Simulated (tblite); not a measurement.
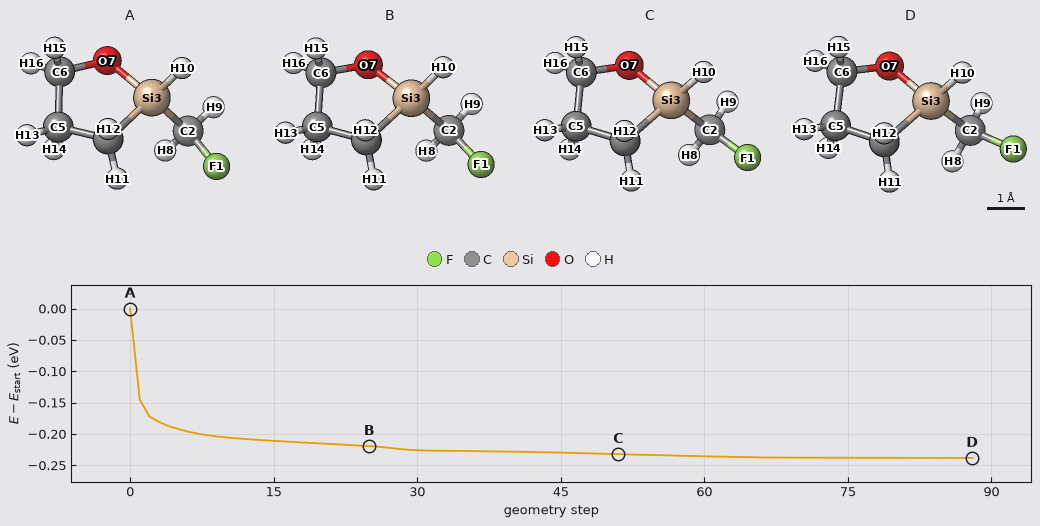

Frames of a relaxation of C$_{4}$H$_{9}$FOSi, marked on the history of the run. A ball-and-stick model, seen at a tilt.

Method: tblite 0.8.0, GFN2-xTB geometry optimisation, gas phase. 

Q: Describe the path.

A: The largest move after the best rigid fit is that of the F atom, 0.66 Å. Largest moves by element: F 0.66 Å, H 0.42 Å, O 0.16 Å, C 0.13 Å, Si 0.13 Å. Near-neighbour distances that change, for instance: C–Si 1.828 → 1.910 Å, O–Si 1.703 → 1.636 Å, C–O 1.449 → 1.409 Å, H–Si 1.485 → 1.463 Å. Among the angles between lasting bonds that change: C–Si–O 113.9° → 107.7°, C–Si–C 113.2° → 118.1°, C–Si–H 114.2° → 110.2°. Among other motions, torsion angles change about C–Si by about 25°. Over 88 geometry steps the energy falls by 0.238 eV. From step 0 to 25: the F atom moves most (0.17 Å), energy −0.219 eV. From step 25 to 51: the F atom moves most (0.26 Å), energy −0.013 eV. From step 51 to 88: the F atom moves most (0.27 Å), energy −0.006 eV.

```
step  E − E(0), eV
   0        0.0000
   1       -0.1446
   2       -0.1718
   3       -0.1807
   4       -0.1873
   5       -0.1918
   6       -0.1961
   7       -0.1992
   8       -0.2018
   9       -0.2038
  10       -0.2054
  14       -0.2100
  18       -0.2136
  22       -0.2167
  26       -0.2204
  31       -0.2263
  35       -0.2271
  39       -0.2280
  43       -0.2291
  47       -0.2305
  51       -0.2320
  55       -0.2336
  59       -0.2351
  63       -0.2364
  67       -0.2375
  72       -0.2378
  76       -0.2379
  80       -0.2380
  84       -0.2381
  88       -0.2382
```

A run of the GFN2-xTB geometry optimisation behind this (16 atoms in its input) took 0.83 s of wall time on one thread of AMD EPYC 7R43, with a peak memory of 0.18 GiB. The host was shared with other jobs.
